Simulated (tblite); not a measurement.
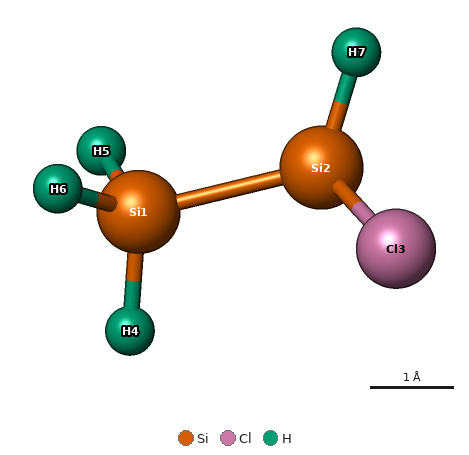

Fig. 1: The structure as given in the input (ball-and-stick view, seen at a tilt; atoms are numbered from 1 in the order of the input). Bond lengths as drawn: Cl–Si 2.05 Å, H–Si 1.47 Å and Si–Si 2.29 Å.

Polarizability calculation of Si₂H₄Cl

The run: polarizability calculation of Si₂H₄Cl, multiplicity 2. Method and program: GFN2-xTB, U-SCC (tblite 0.8.0).

The geometry comes from this level: GFN2-xTB.

### Input (xtb_job.py)
```python
import json
import numpy as np
from tblite.interface import Calculator
from tblite.library import ffi
from tblite.interface import symbols_to_numbers

symbols = list(map(str, np.loadtxt("start.xyz", skiprows=2, usecols=0, dtype=str, ndmin=1)))
numbers = np.array(symbols_to_numbers(symbols))
positions = np.loadtxt("start.xyz", skiprows=2, usecols=(1, 2, 3), ndmin=2) / 0.5291772

def dipole(field):
    xtb = Calculator("GFN2-xTB", numbers, positions, charge=0, uhf=1)
    xtb.set("verbosity", 0)
    xtb.set("accuracy", 0.01)
    xtb.add("spin-polarization", 1.0)
    xtb.add("electric-field", ffi.new("double[3]", list(field)))
    return xtb.singlepoint()

F = 0.001  # field step, atomic units
wfn = dipole([0.0, 0.0, 0.0])
alpha = np.array([(dipole(F * v).get('dipole') - dipole(-F * v).get('dipole')) / (2 * F) for v in np.eye(3)])
print(f"E = {wfn.get('energy'):.8f} Eh")
print("polarizability tensor (bohr^3)")
for row in alpha:
    print("".join(f"{v:12.4f}" for v in row))
w = np.linalg.eigvalsh((alpha + alpha.T) / 2)
print("principal values", np.round(w, 3), " isotropic %.3f" % w.mean())
out = {k: np.asarray(wfn.get(k)).tolist() for k in ("energy", "gradient", "charges", "dipole", "orbital-energies", "orbital-occupations")}
out.update(symbols=symbols, positions=(positions * 0.529177210903).tolist(), alpha=alpha.tolist())
json.dump(out, open("results.json", "w"))
```

### File start.xyz
```
7
start geometry
Si    -0.825500     0.486620    -0.273040
Si     1.172980    -0.616720    -0.092600
Cl     1.137730    -2.189100     1.221280
H     -1.841020    -0.456520    -0.751210
H     -0.627430     1.523520    -1.288870
H     -1.416440     1.156580     0.893590
H      2.399680     0.095620     0.290850
```

Machine: 1 thread of Intel Xeon @ 2.70GHz, 189 GiB of memory available, shared host.

Launch command:
```bash
python xtb_job.py
```

### The program's output
```
E = -10.03796981 Eh
polarizability tensor (bohr^3)
    106.0556    -20.1341      4.8040
    -20.1335    125.0432    -30.5523
      4.8042    -30.5536     96.2212
principal values [ 75.075  99.514 152.73 ]  isotropic 109.107
```

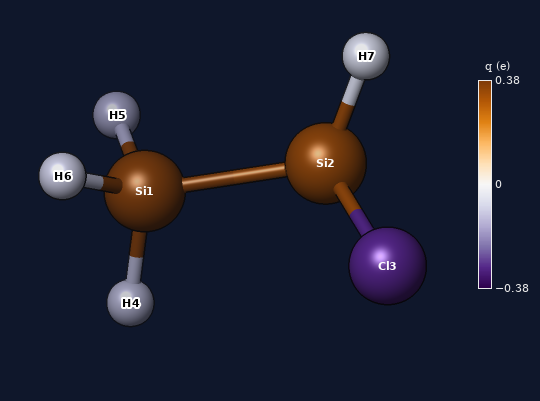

Fig. 2: Mulliken charges, as the colour of each atom (ball-and-stick view, seen at a tilt; atoms are numbered from 1 in the order of the input). By element: Si +0.34 to +0.36, Cl −0.31 and H −0.13 to −0.07 e.

### Results in brief

```tsv
quantity	value
outcome	converged
total energy	−10.037970 hartree
basis functions	31
largest force	0.068 eV/Å
dipole moment	1.50 D
peak memory	0.067 GiB
```

Timing: the tblite run behind this (7 atoms in its input) took 0.34 s on one thread of Intel Xeon at 2.7 GHz. The machine was shared with other jobs, which can slow a run.
